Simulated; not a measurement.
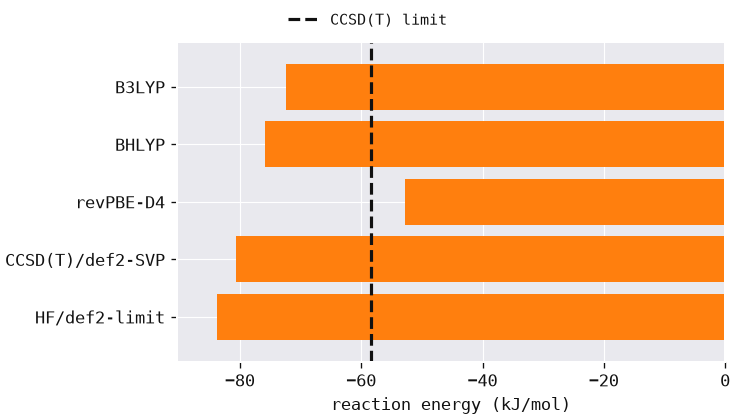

Electronic reaction energy of CH₄BBrS (CB(S)Br) + H₂O (O) → CH₄BBrO (CB(O)Br) + H₂S (S) (SMILES in brackets) at several levels (functionals in def2-TZVPP unless a basis is named), isolated molecules at PBE0-D4 triple-zeta geometries, minima by their frequencies, no zero-point or thermal terms. The line is frozen-core CCSD(T) at the basis limit (MP2 extrapolated from triple and quadruple zeta, plus CCSD(T) less MP2 in a smaller set). No dispersion term is added to B3LYP and BHLYP. The distance of CCSD(T)/def2-SVP to the limit includes basis error. The limit lies 5.0 kJ/mol from CCSD(T)/def2-TZVPP, so the line itself is uncertain by a part of that.

> What range do the values span, the line included?

From −83.7 kJ/mol (HF/def2-limit) to −52.8 kJ/mol (revPBE-D4).

> What do zero-point energy and temperature add?

Zero-point change −2.8 kJ/mol; at 298.15 K and 1 bar the CCSD(T) limit plus thermal terms gives an enthalpy of reaction of −62.5 and a free energy of −63.1 kJ/mol (harmonic PBE0-D4 modes, ideal gas).

Note: no scalar relativity up to krypton; outer-core shells are correlated without core-valence functions, which makes the correlated values less sure.
